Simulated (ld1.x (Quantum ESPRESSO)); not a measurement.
# A PAW potential for gadolinium, from input to tests

Do these settings give a usable potential? It is generated, then checked for transferability, scattering, ghosts and hardness.

Method: ld1.x (Quantum ESPRESSO) 7.5, revPBE, scalar-relativistic.

### Step 1. Starting point

The settings as typed:

```
element                 : gadolinium (Gd, Z = 64)
type                    : PAW
frozen core             : [Kr]
valence charge          : 28
reference configuration : 4d10 4f7 5s2 5p6 5d1 6s2 6p0
partial waves           : 5s (bound): rcut 2.10, rcutus 2.45 bohr; 6s (bound): rcut 2.10, rcutus 2.45 bohr; 5p (bound): rcut 2.20, rcutus 2.40 bohr; 6p (bound, empty): rcut 2.20, rcutus 2.40 bohr; 4d (bound): rcut 0.85, rcutus 1.10 bohr; 5d (bound): rcut 0.85, rcutus 1.10 bohr; 4f (bound): rcut 1.45, rcutus 1.70 bohr; 4f channel at 3.05 Ry: rcut 1.45, rcutus 1.70 bohr
local potential         : all-electron potential smoothed inside 0.95 bohr (lloc = -2)
core correction         : a·sin(br)/r model core inside 0.80 bohr
augmentation charge     : PSQ, inside the norm-conserving radii
```

The nodes and maxima of the atom's own shells, from an earlier all-electron run, set the scale for the radii.

All-electron outer shells of the reference configuration (revPBE, scalar-relativistic, ld1.x):

```csv
shell,level (eV),outermost node (bohr),outermost maximum (bohr)
4s,-369.51,0.29,0.52
4p,-276.43,0.29,0.54
4d,-147.73,0.27,0.56
5s,-49.74,0.65,1.20
5p,-27.26,0.70,1.35
4f,-8.68,–,0.56
6s,-4.08,1.60,3.42
5d,-2.49,0.79,1.95
6p,-1.32,1.93,4.55
```

### Step 2. Generation

Gd.in reads:

```
 &input
   title='Gd', zed=64., rel=1, dft='REVPBE', iswitch=3,
   config='[Xe] 4f7 5d1 6s2 6p0',
   nld=4, rlderiv=2.65, eminld=-13.0, emaxld=5.0, deld=0.04
 /
 &inputp
   pseudotype=3, lpaw=.true., tm=.true., lloc=-2, rcloc=0.95,
   nlcc=.true., rcore=0.80,
   which_augfun='PSQ', rmatch_augfun_nc=.true.,
   file_pseudopw='Gd.UPF', file_wfcaegen='ae.wfc', file_wfcncgen='nc.wfc', file_beta='beta', file_chi='chi', file_wfcusgen='us.wfc'
 /
8
5S  1  0   2.00   0.00  2.10  2.45  0.0
6S  2  0   2.00   0.00  2.10  2.45  0.0
5P  2  1   6.00   0.00  2.20  2.40  0.0
6P  3  1   0.00   0.00  2.20  2.40  0.0
4D  3  2  10.00   0.00  0.85  1.10  0.0
5D  4  2   1.00   0.00  0.85  1.10  0.0
4F  4  3   7.00   0.00  1.45  1.70  0.0
4F  4  3   0.00   3.05  1.45  1.70  0.0
 &test
   configts(1)='4d10 4f7 5s2 5p6 5d1 6s2 6p0'
 /
```

Started as:

```
$ ld1.x < Gd.in > Gd.out
```

The output, Gd.out (without the banner and most projector matrices):

```text
     Program LD1 v.7.5
     --------------------------- All-electron run ----------------------------

     Gd
     scalar relativistic calculation

     atomic number is 64.00
     dft =REVPBE   lsd =0 sic =0 latt =0  beta=0.20 tr2=1.0E-14
     Exchange-correlation= REVPBE
                           (   1   4   4   4   0   0   0)
     mesh =1263 r(mesh) = 101.10069 a.u. xmin = -7.00 dx = 0.01250
     1 Ry =  13.60569312 eV, c = 137.03599908

     n l     nl                  e(Ry)          e(Ha)          e(eV)
     1 0     1S 1( 2.00)     -3682.7540     -1841.3770    -50106.4210
     2 0     2S 1( 2.00)      -608.0745      -304.0372     -8273.2750
     2 1     2P 1( 6.00)      -541.0486      -270.5243     -7361.3413
     3 0     3S 1( 2.00)      -134.8093       -67.4046     -1834.1738
     3 1     3P 1( 6.00)      -114.0504       -57.0252     -1551.7347
     4 0     4S 1( 2.00)       -27.1583       -13.5791      -369.5074
     4 1     4P 1( 6.00)       -20.3171       -10.1585      -276.4278
     3 2     3D 1(10.00)       -86.6758       -43.3379     -1179.2847
     5 0     5S 1( 2.00)        -3.6556        -1.8278       -49.7367
     5 1     5P 1( 6.00)        -2.0037        -1.0019       -27.2621
     4 2     4D 1(10.00)       -10.8578        -5.4289      -147.7274
     4 3     4F 1( 7.00)        -0.6377        -0.3189        -8.6766
     5 2     5D 1( 1.00)        -0.1830        -0.0915        -2.4895
     6 0     6S 1( 2.00)        -0.2999        -0.1500        -4.0805
     6 1     6P 1( 0.00)        -0.0971        -0.0485        -1.3208

     final scf error:  5.0E-15 reached in  35 iterations

     Etot =  -22542.837600 Ry,  -11271.418800 Ha, -306710.930510 eV

     Ekin =   24208.833413 Ry,   12104.416706 Ha,  329377.958280 eV
     Encl =  -54990.969189 Ry,  -27495.484595 Ha, -748190.251323 eV
     Eh   =    8736.924467 Ry,    4368.462234 Ha,  118871.913142 eV
     Exc  =    -497.626291 Ry,    -248.813146 Ha,   -6770.550609 eV

     normalization and overlap integrals

     s(1S/1S) =  1.000000  <r> =   0.0219  <r2> =    0.0007  r(max) =   0.0140
     s(2S/2S) =  1.000000  <r> =   0.0933  <r2> =    0.0103  r(max) =   0.0794
     s(2P/2P) =  1.000000  <r> =   0.0824  <r2> =    0.0083  r(max) =   0.0642
     s(3S/3S) =  1.000000  <r> =   0.2443  <r2> =    0.0682  r(max) =   0.2239
     s(3P/3P) =  1.000000  <r> =   0.2430  <r2> =    0.0684  r(max) =   0.2212
     s(4S/4S) =  1.000000  <r> =   0.5528  <r2> =    0.3448  r(max) =   0.5174
     s(4P/4P) =  1.000000  <r> =   0.5851  <r2> =    0.3893  r(max) =   0.5372
     s(3D/3D) =  1.000000  <r> =   0.2211  <r2> =    0.0575  r(max) =   0.1811
     s(5S/5S) =  1.000000  <r> =   1.3325  <r2> =    1.9969  r(max) =   1.1956
     s(5P/5P) =  1.000000  <r> =   1.5599  <r2> =    2.7653  r(max) =   1.3547
     s(4D/4D) =  1.000000  <r> =   0.6359  <r2> =    0.4690  r(max) =   0.5577
     s(4F/4F) =  1.000000  <r> =   0.8660  <r2> =    0.9892  r(max) =   0.5647
     s(5D/5D) =  1.000000  <r> =   2.8532  <r2> =   10.1334  r(max) =   1.9467
     s(6S/6S) =  1.000000  <r> =   4.0041  <r2> =   18.2372  r(max) =   3.4165
     s(6P/6P) =  1.000000  <r> =   5.7209  <r2> =   37.9808  r(max) =   4.5545

     ------------------------ End of All-electron run ------------------------

     --------------------- Generating PAW atomic setup --------------------

      Generating local potential from pseudized AE potential:
      Matching radius rcloc =   0.9500
      Enforcing V''(0)=0 (lloc=-2)

      Local pseudo, rcloc= 0.943 Estimated cut-off energy=    35.75 Ry

      Computing core charge for nlcc:

       r > 0.80 : true rho core
       r < 0.80 : rho core = a sin(br)/r    a=  20.04  b=   3.36

      Integrated core pseudo-charge :   6.10
      Wfc-us  5S rcutus= 2.438  Estimated cut-off energy=     9.61 Ry
      Wfc-us  6S rcutus= 2.438  Estimated cut-off energy=    19.55 Ry
      Wfc-us  5P rcutus= 2.378  Estimated cut-off energy=    15.03 Ry
      Wfc-us  6P rcutus= 2.378  Estimated cut-off energy=    27.42 Ry
      Wfc-us  4D rcutus= 1.095  Estimated cut-off energy=   102.57 Ry
      Wfc-us  5D rcutus= 1.095  Estimated cut-off energy=    81.68 Ry
      Wfc-us  4F rcutus= 1.718  Estimated cut-off energy=    54.57 Ry
      Wfc-us  4F rcutus= 1.718  Estimated cut-off energy=    49.25 Ry

     Required augmentation: PSQ   radius:    2.450000

     Q pseudized with Bessel functions
     Expected ecutrho=     842.1150 due to l1=  2   l2=  3

     Estimated PAW energy =-1197.042477 Ryd

     The PAW screened D coefficients
    10.42286     9.03899     0.00000     0.00000     0.00000     0.00000
     0.00000     0.00000
     9.03899     6.78020     0.00000     0.00000     0.00000     0.00000
     0.00000     0.00000
     0.00000     0.00000     2.47077     1.57985     0.00000     0.00000
     0.00000     0.00000
     0.00000     0.00000     1.57985     0.74991     0.00000     0.00000
     0.00000     0.00000
     0.00000     0.00000     0.00000     0.00000    -9.58289    -1.21275
     0.00000     0.00000
     0.00000     0.00000     0.00000     0.00000    -1.21275     0.03999
     0.00000     0.00000
     0.00000     0.00000     0.00000     0.00000     0.00000     0.00000
    -1.26140     0.30138
     0.00000     0.00000     0.00000     0.00000     0.00000     0.00000
     0.30138     0.60346

     The PAW descreened D coefficients (US)
     8.30215    -0.20091     0.00000     0.00000     0.00000     0.00000
     0.00000     0.00000
    -0.20091     0.69906     0.00000     0.00000     0.00000     0.00000
     0.00000     0.00000
     0.00000     0.00000     3.58125    -3.20704     0.00000     0.00000
     0.00000     0.00000
     0.00000     0.00000    -3.20704    -0.99725     0.00000     0.00000
     0.00000     0.00000
     0.00000     0.00000     0.00000     0.00000     5.06771     2.43402
     0.00000     0.00000
     0.00000     0.00000     0.00000     0.00000     2.43402     0.81837
     0.00000     0.00000
     0.00000     0.00000     0.00000     0.00000     0.00000     0.00000
    17.12533     8.17237
     0.00000     0.00000     0.00000     0.00000     0.00000     0.00000
     8.17237     4.09604

     ------------------- End of pseudopotential generation -------------------

     [... the all-electron block is printed once more ...]


     Computing logarithmic derivative in   2.64425
     Computing logarithmic derivative in   2.64425
     Computing the partial wave expansion
     R is outside the sphere for l=    0 j= 0.00
     R is outside the sphere for l=    0 j= 0.00
     R is outside the sphere for l=    1 j= 0.00
     R is outside the sphere for l=    1 j= 0.00
     R is outside the sphere for l=    2 j= 0.00
     R is outside the sphere for l=    2 j= 0.00
     R is outside the sphere for l=    3 j= 0.00
     R is outside the sphere for l=    3 j= 0.00

     ---------------------- Testing the pseudopotential ----------------------

     Gd
     scalar relativistic calculation

     atomic number is 64.00   valence charge is 28.00
     dft = SLA  PW   REVX PBC   lsd =0 sic =0 latt =0  beta=0.20 tr2=1.0E-14
     mesh =1263 r(mesh) = 101.10069 xmin = -7.00 dx = 0.01250

     n l     nl             e AE (Ry)        e PS (Ry)    De AE-PS (Ry)
     3 2     4D   1(10.00)      -10.85776      -10.85772       -0.00004
     4 3     4F   1( 7.00)       -0.63772       -0.63769       -0.00002
     1 0     5S   1( 2.00)       -3.65558       -3.65559        0.00001
     2 1     5P   1( 6.00)       -2.00373       -2.00374        0.00001
     4 2     5D   1( 1.00)       -0.18298       -0.18293       -0.00004
     2 0     6S   1( 2.00)       -0.29991       -0.29992        0.00001
     3 1     6P   1( 0.00)       -0.09708       -0.09708        0.00000

     eps = 2.9E-15  iter = 10

     Etot =  -22542.837600 Ry,  -11271.418800 Ha, -306710.930510 eV
     Etotps = -1197.042448 Ry,    -598.521224 Ha,  -16286.592202 eV

     Ekin =    1117.844836 Ry,     558.922418 Ha,   15209.053800 eV
     Encl =   -2474.461042 Ry,   -1237.230521 Ha,  -33666.757583 eV
     Ehrt =     657.200188 Ry,     328.600094 Ha,    8941.664079 eV
     Ecxc =    -497.626430 Ry,    -248.813215 Ha,   -6770.552497 eV
     (Ecc =     -13.044349 Ry,      -6.522175 Ha,    -177.477410 eV)

     ---------------------- End of pseudopotential test ----------------------
```

Run time: 1.8 s. Hardware: 1 thread, shared host. (Generation and the later configuration tests together.)

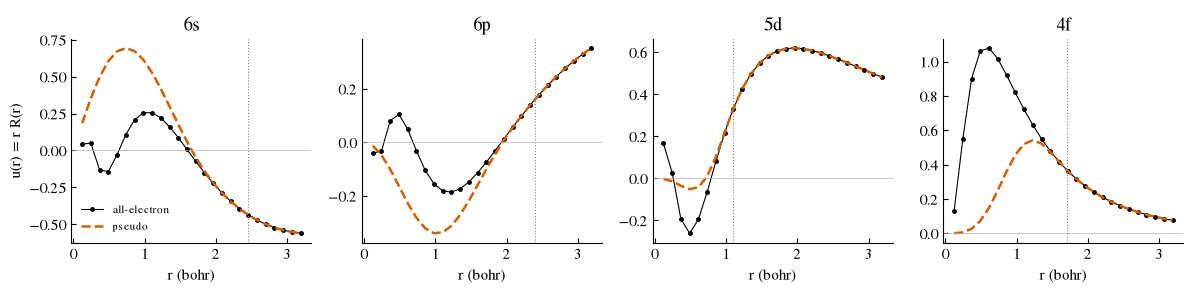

All-electron and pseudo partial waves (6s, 6p, 5d, 4f), with the matching radii dotted. The curves join 26 sampled radii, too few to resolve the innermost nodes.

### Step 3. Testing the new file in other configurations

Gd.test.in reads:

```
 &input
   title='Gd', zed=64., rel=1, dft='REVPBE', iswitch=2,
   config='[Xe] 4f7 5d1 6s2 6p0'
 /
 &test
   file_pseudo='Gd.UPF', nconf=8,
   configts(1)='4d10 4f7 5s2 5p6 5d1 6s2 6p0',
   configts(2)='4d10 4f7 5s2 5p6 5d1 6s1 6p0',
   configts(3)='4d10 4f7 5s2 5p6 5d1 6s0 6p0',
   configts(4)='4d10 4f7 5s2 5p6 5d0 6s0 6p0',
   configts(5)='4d10 4f6 5s2 5p6 5d0 6s0 6p0',
   configts(6)='4d10 4f8 5s2 5p6 5d0 6s1 6p0',
   configts(7)='4d10 4f7 5s2 5p6 5d1.5 6s1.5 6p0',
   configts(8)='4d10 4f7 5s2 5p6 5d1 6s0 6p2'
 /
```

Started as:

```
$ ld1.x < Gd.test.in > Gd.test.out
```

Gd.test.out, the pseudopotential blocks:

```text
     ---------------------- Testing the pseudopotential ----------------------

     Gd
     scalar relativistic calculation

     atomic number is 64.00   valence charge is 28.00
     dft =SLA  PW   REVX PBC   lsd =0 sic =0 latt =0  beta=0.20 tr2=1.0E-14
     mesh =1263 r(mesh) = 101.10069 xmin = -7.00 dx = 0.01250

     n l     nl             e AE (Ry)        e PS (Ry)    De AE-PS (Ry)
     3 2     4D   1(10.00)      -10.85776      -10.85772       -0.00004
     4 3     4F   1( 7.00)       -0.63772       -0.63769       -0.00002
     1 0     5S   1( 2.00)       -3.65558       -3.65559        0.00001
     2 1     5P   1( 6.00)       -2.00373       -2.00374        0.00001
     4 2     5D   1( 1.00)       -0.18298       -0.18293       -0.00004
     2 0     6S   1( 2.00)       -0.29991       -0.29992        0.00001
     3 1     6P   1( 0.00)       -0.09708       -0.09708        0.00000

     eps = 2.9E-15  iter = 10

     Etot =  -22542.837600 Ry,  -11271.418800 Ha, -306710.930510 eV
     Etotps = -1197.042448 Ry,    -598.521224 Ha,  -16286.592202 eV

     Ekin =    1117.844836 Ry,     558.922418 Ha,   15209.053800 eV
     Encl =   -2474.461042 Ry,   -1237.230521 Ha,  -33666.757583 eV
     Ehrt =     657.200188 Ry,     328.600094 Ha,    8941.664079 eV
     Ecxc =    -497.626430 Ry,    -248.813215 Ha,   -6770.552497 eV
     (Ecc =     -13.044349 Ry,      -6.522175 Ha,    -177.477410 eV)

     ---------------------- End of pseudopotential test ----------------------

     ---------------------- Testing the pseudopotential ----------------------

     Gd
     [...]
     n l     nl             e AE (Ry)        e PS (Ry)    De AE-PS (Ry)
     3 2     4D   1(10.00)      -11.32116      -11.32131        0.00016
     4 3     4F   1( 7.00)       -1.10079       -1.10101        0.00023
     1 0     5S   1( 2.00)       -4.11916       -4.11946        0.00031
     2 1     5P   1( 6.00)       -2.46709       -2.46745        0.00037
     4 2     5D   1( 1.00)       -0.61182       -0.61193        0.00012
     2 0     6S   1( 1.00)       -0.67340       -0.67342        0.00002
     3 1     6P   1( 0.00)       -0.41663       -0.41693        0.00030

     eps = 4.6E-15  iter = 13

     Etot =  -22542.354738 Ry,  -11271.177369 Ha, -306704.360833 eV
     Etotps = -1196.559416 Ry,    -598.279708 Ha,  -16280.020214 eV
     dEtot_ae =       0.482862 Ry
     dEtot_ps =       0.483032 Ry,   Delta E=      -0.000170 Ry

     [...]
     ---------------------- End of pseudopotential test ----------------------

     ---------------------- Testing the pseudopotential ----------------------

     Gd
     [...]
     n l     nl             e AE (Ry)        e PS (Ry)    De AE-PS (Ry)
     3 2     4D   1(10.00)      -11.86707      -11.86727        0.00020
     4 3     4F   1( 7.00)       -1.64577       -1.64594        0.00017
     1 0     5S   1( 2.00)       -4.66458       -4.66415       -0.00043
     2 1     5P   1( 6.00)       -3.00893       -3.00867       -0.00025
     4 2     5D   1( 1.00)       -1.10855       -1.10832       -0.00022
     2 0     6S   1( 0.00)       -1.09662       -1.09616       -0.00045
     3 1     6P   1( 0.00)       -0.78842       -0.78969        0.00126

     eps = 4.5E-15  iter = 15

     Etot =  -22541.475854 Ry,  -11270.737927 Ha, -306692.403012 eV
     Etotps = -1195.680449 Ry,    -597.840225 Ha,  -16268.061262 eV
     dEtot_ae =       1.361746 Ry
     dEtot_ps =       1.361999 Ry,   Delta E=      -0.000253 Ry

     [...]
     ---------------------- End of pseudopotential test ----------------------

     ---------------------- Testing the pseudopotential ----------------------

     Gd
     [...]
     n l     nl             e AE (Ry)        e PS (Ry)    De AE-PS (Ry)
     3 2     4D   1(10.00)      -12.69674      -12.69072       -0.00602  !
     4 3     4F   1( 7.00)       -2.47164       -2.46719       -0.00445
     1 0     5S   1( 2.00)       -5.48568       -5.48367       -0.00201
     2 1     5P   1( 6.00)       -3.80728       -3.80605       -0.00123
     4 2     5D   1( 0.00)       -1.80950       -1.80837       -0.00113
     2 0     6S   1( 0.00)       -1.65666       -1.65460       -0.00207
     3 1     6P   1( 0.00)       -1.26930       -1.28081        0.01151  !

     eps = 3.9E-15  iter = 19

     Etot =  -22540.023999 Ry,  -11270.011999 Ha, -306672.649513 eV
     Etotps = -1194.228969 Ry,    -597.114485 Ha,  -16248.312872 eV
     dEtot_ae =       2.813601 Ry
     dEtot_ps =       2.813479 Ry,   Delta E=       0.000123 Ry

     [...]
     ---------------------- End of pseudopotential test ----------------------
```

4 tests gave no usable energy difference (4d10 4f6 5s2 5p6 5d0 6s0 6p0; 4d10 4f8 5s2 5p6 5d0 6s1 6p0; 4d10 4f7 5s2 5p6 5d1.5 6s1.5 6p0; 4d10 4f7 5s2 5p6 5d1 6s0 6p2); the test run stopped with "negative rho".

The tests as a table, with energies relative to 4d10 4f7 5s2 5p6 5d1 6s2 6p0.

```tsv
valence configuration	charge	ΔE all-electron (eV)	error AE − PS (meV)
4d10 4f7 5s2 5p6 5d1 6s1 6p0	+1	6.570	-2.3
4d10 4f7 5s2 5p6 5d1 6s0 6p0	+2	18.527	-3.4
4d10 4f7 5s2 5p6 5d0 6s0 6p0	+3	38.281	+1.7
```

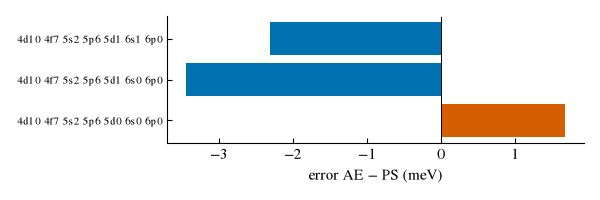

Error of the potential in each test configuration.

### Step 4. Does it scatter like the atom?

Taken from the files of the generation run. The phase is arctan(r·u′/u) with u = r·R, unwrapped, with energies in Ry. A pole is an energy at which the radial function vanishes at the test radius. The pseudo phase is shifted by a multiple of π to meet the all-electron one at the reference energy. Levels narrower than the energy grid can be missing from the poles. Left out: s, p, where the overlap operator is not positive , so their phases aren't trusted. The last column is the largest difference on the grid between −1 and +1 Ry.

| channel | radius (bohr) | reference (Ry) | poles AE | poles PS | window around the reference with phases within 0.05 rad (Ry) | largest difference near zero (rad) |
| --- | --- | --- | --- | --- | --- | --- |
| d | 2.64 | -0.18 | 0.93 | 0.93 | the whole range | 0.000 |
| f | 2.64 | -0.64 | -0.59, 4.18 | -0.59, 4.18 | the whole range | 0.001 |

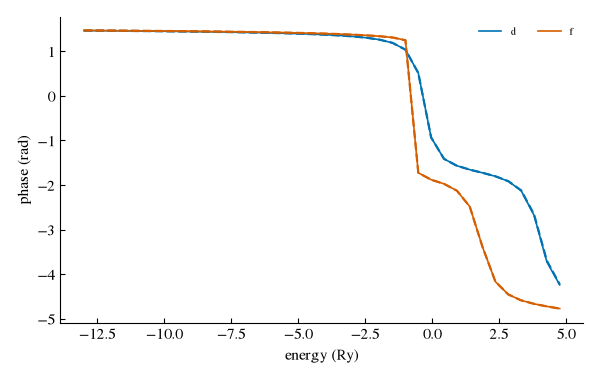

All-electron (solid) and pseudo (dashed) phases against energy.

### Step 5. Plane-wave convergence, by spherical Bessel functions

A separate test, outside the generator: the pseudo-atom's Hamiltonian at the reference potential is diagonalised in spherical Bessel functions j_l(qr) that vanish at 20 bohr, with q² up to the cutoff.

No cutoffs are read. The overlap operator is not positive in s, p (lowest eigenvalue -0.258), so the test is not defined there. The ghost test is not conclusive.

### Step 6. Summary of results

| quantity | value |
| --- | --- |
| cutoffs | not determined |
| bound ghosts | not determined |
| largest test error (AE − PS) | -3.4 meV, for 4d10 4f7 5s2 5p6 5d1 6s0 6p0 (4 tests unsolved) |
| largest phase difference near zero energy, channels read | 0.001 rad |
| lowest eigenvalue of the overlap (Bessel basis) | -0.258 (p) |
| density cutoff estimated by the generator | 842 Ry |

**Reading.** The overlap operator is not positive definite in s, p, so a plane-wave run would break down once the basis is large enough. By total energies transferability is very good where solved: the largest error is 3.4 meV on 18.5 eV, for 4d10 4f7 5s2 5p6 5d1 6s0 6p0. The test run broke off, so later configurations gave nothing; the verdict rests on few tests. No cutoffs are read. Ghosts could not be judged. Near zero energy the phases of the channels with partial waves that could be evaluated agree within 0.001 rad. These are tests on the free atom; a crystal test is still owed.
